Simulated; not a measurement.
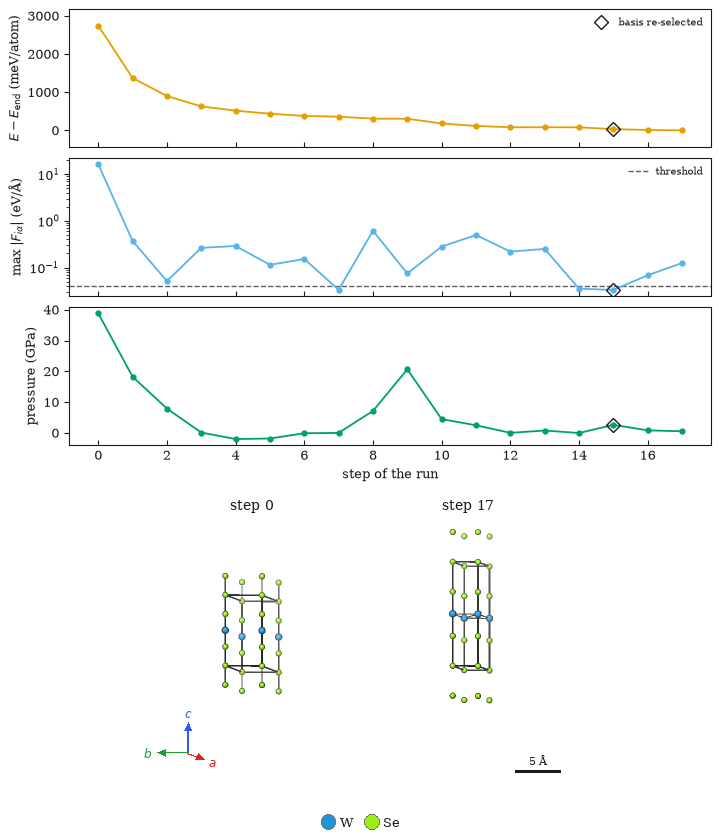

First and last geometry of a relaxation of solid WSe₃ (a generated structure, set up in P6/mmm) (coarse preliminary run), with the history of the run. The picture is a ball-and-stick view of the cell of the calculation, seen from a free direction.

These are results of DFT PBE, scalar-relativistic, plane waves, PAW, not measurements.

The input:
```yaml
crystal:
  lattice:
    - [4.14424088, 0.0, 0.0]
    - [-2.07212044, 3.58901788, 0.0]
    - [0.0, 0.0, 8.13910416]
  atoms:
    - { symbol: W, position: [0.0, 0.0, 0.5] }
    - { symbol: Se, position: [0.0, 0.0, 0.73088915] }
    - { symbol: Se, position: [0.0, 0.0, 0.26911085] }
    - { symbol: Se, position: [0.0, 0.0, 0.0] }
basis:
  ecutwfc: 420
kpoints:
  mp_grid: { grid: [6, 6, 2] }
hamiltonian:
  xc: pbe
scf:
  occupations: { method: gaussian, width: 0.1 }
  lower_state_search: "off"
output:
  forces: true
  stress: true
  eigenvalues: true
  populations: true
magnetization:
  spin_polarized: true
relax:
  adjacent_minimum: "off"
  f_tol: 0.04
  max_steps: 70
  cell: { stress_tol: 0.4 }
```

Run as
```bash
dft run input.yaml --threads 1 --pin off --max-ram 2560MiB --backend cpu --events-out ev --progress --plain --runs-dir out
```

What do the curves and the structures tell?

The run was cut off at its time limit before the relaxation converged, so the last structure is only a point on the way. After 16 accepted moves (17 points after the start) the energy has fallen by 2747 meV per atom. Largest force component: 16 eV/Å at the start, 0.13 eV/Å at the end. Pressure: 38.85 GPa at the start and 0.54 GPa at the end. At 1 point the geometry stayed and the basis and grid were re-selected for the new cell (energy shift of 47.6 meV per atom at most each time). The largest moves relative to the cell, 0.22 Å, are those of Se2 and Se3. Se3 goes along +c. W stays in place. The volume changes by −30.4 %, with a = b 4.144 → 2.851 Å (−31.2 %), c 8.139 → 11.962 Å (+47.0 %). Near-neighbour distances that change, for instance: W1–W1 4.144 → 2.851 Å, Se2–Se2 4.144 → 2.851 Å, Se2–Se4 2.190 → 3.437 Å, W1–Se2 1.879 → 2.544 Å. Near contacts open: Se2–Se4 (2.19 → 3.44 Å), Se3–Se4 (2.19 → 3.44 Å). The space group stays P6/mmm (No. 191). The run took 3.2 min on 1 thread of Arm Neoverse V2 (shared host), peak memory 0.46 GiB.
